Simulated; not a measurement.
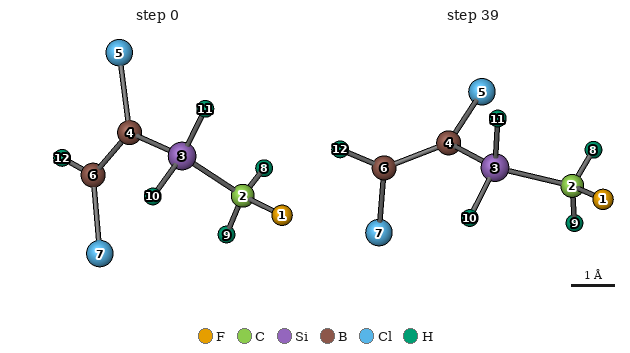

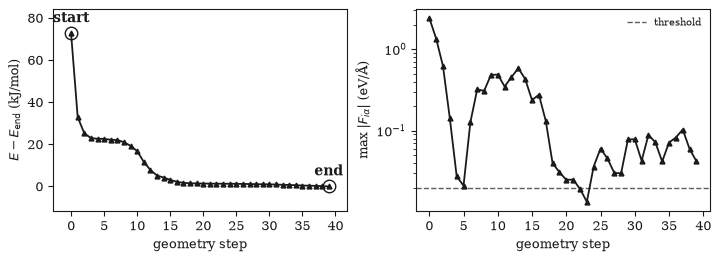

First and last geometry of a relaxation of CH₅B₂Cl₂FSi, with the history of the run. The picture is a ball-and-stick view, seen at a tilt.

The run prepares the start of a later molecular dynamics calculation, from a guessed geometry.

The calculation used RKS r2SCAN-D4/6-31G.

Input file:
```yaml
crystal:
  periodic: [false, false, false]
  atoms:
    - { symbol: F, position_ang: [1.5931, -2.3249, 1.2158] }
    - { symbol: C, position_ang: [0.5743, -1.302, 1.0944] }
    - { symbol: Si, position_ang: [0.4336, -0.7298, -0.6938] }
    - { symbol: B, position_ang: [-0.8411, 0.6353, -0.8548] }
    - { symbol: Cl, position_ang: [-2.3863, 0.2732, -1.9206] }
    - { symbol: B, position_ang: [-0.7795, 2.1148, -0.0987] }
    - { symbol: Cl, position_ang: [0.7363, 2.5384, 0.9051] }
    - { symbol: H, position_ang: [-0.3636, -1.6924, 1.4071] }
    - { symbol: H, position_ang: [0.852, -0.4248, 1.7869] }
    - { symbol: H, position_ang: [1.7604, -0.17, -1.0797] }
    - { symbol: H, position_ang: [0.1161, -1.8798, -1.5111] }
    - { symbol: H, position_ang: [-1.6181, 2.907, -0.2166] }
basis:
  gaussian: { orbitals: "6-31G" }
hamiltonian:
  xc: r2scan
  dispersion: d4
relax:
  f_tol: 0.02
  max_steps: 40
output:
  orbitals: {}
```

Command:
```bash
dft run input.yaml --threads 2 --pin off --max-ram 3072MiB --backend cpu --events-out ev --progress --plain --runs-dir out
```

Did the run converge, and what did it change?

The relaxation stopped without meeting its thresholds, so the last structure isn't shown to be converged. It used up its limit of 40 steps. After 39 geometry steps the energy has fallen by 72.8 kJ/mol. The largest force component goes from 2.4 to 0.042 eV/Å. The forces were under the threshold at step 22 (counted from 0), but the run went on from there. The atom that moves furthest after the best rigid fit is Cl5 (1.94 Å). By element the largest moves are Cl 1.94 Å, H 1.74 Å, B 0.65 Å, F 0.56 Å, C 0.45 Å, Si 0.29 Å. Some distances before and after: Si3–B4 1.875 → 2.038 Å, B4–Cl5 1.912 → 1.821 Å, Si3–H11 1.446 → 1.508 Å, C2–Si3 1.883 → 1.940 Å. Bond angles that change, for instance: B4–Si3–H10 108.0° → 112.7°, B4–B6–H12 122.3° → 126.9°, B4–Si3–H11 112.4° → 108.4°. Among other motions, groups turn about B4–B6 by about 90°, Si3–B4 by about 70°. Cost: 6.4 min on 2 threads of Arm Neoverse N1, with other jobs on the host, peak memory 0.21 GiB.

Limits of the set-up: the basis has no polarisation functions, which atoms past neon need.
